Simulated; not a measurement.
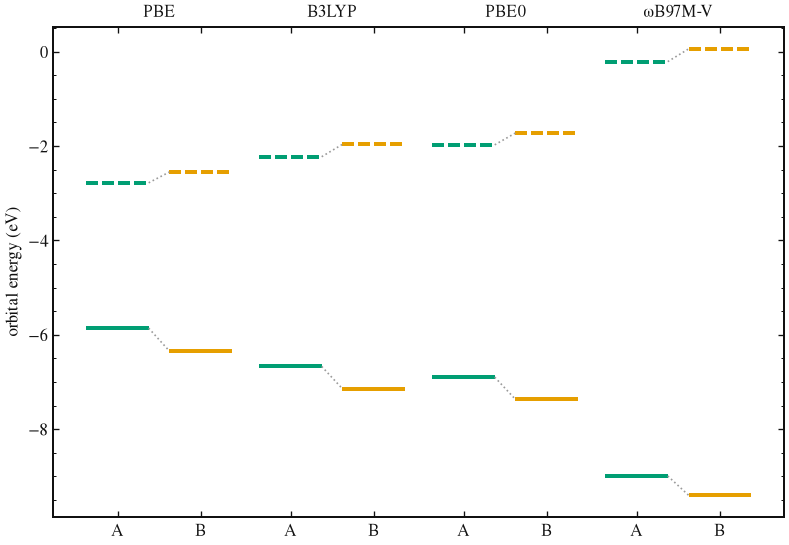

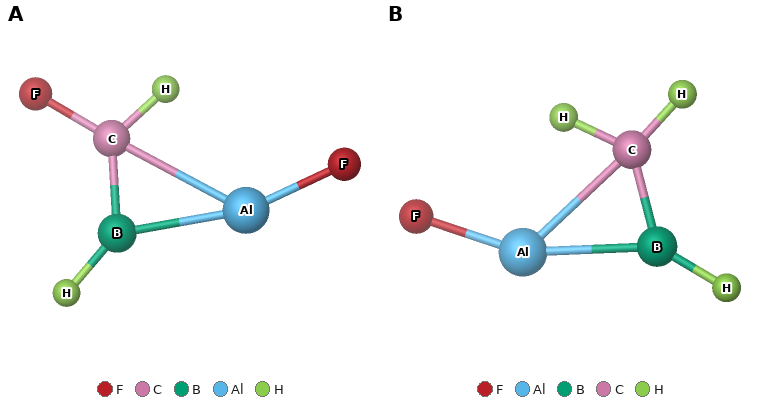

One change: A, CH₂AlBF₂ (SMILES F[CH]1[BH][Al]1[F]), becomes B, CH₃AlBF (SMILES [F][Al]1[BH][CH2]1). F on C is replaced by H. HOMO (solid) and LUMO (dashed) computed in def2-TZVPP at PBE0-D4/def2-TZVP geometries, both minima by their frequencies, gas phase. Empty levels above zero depend strongly on the basis.

> What does the change do to HOMO and LUMO?

PBE: the HOMO falls by 0.49 eV, the LUMO rises by 0.23 eV, and the separation goes from 3.08 to 3.80 eV. B3LYP: the HOMO falls by 0.47 eV, the LUMO rises by 0.26 eV, and the separation goes from 4.45 to 5.18 eV. PBE0: the HOMO falls by 0.47 eV, the LUMO rises by 0.25 eV, and the separation goes from 4.92 to 5.65 eV. ωB97M-V: the HOMO falls by 0.41 eV, the LUMO rises by 0.27 eV, and the separation goes from 8.78 to 9.46 eV.

> Do the functionals agree on the effect?

They agree on the direction for both levels; the HOMO shift lies between −0.49 and −0.41 eV and the LUMO shift between 0.23 and 0.27 eV, while the separations themselves differ by up to 5.7 eV between functionals.
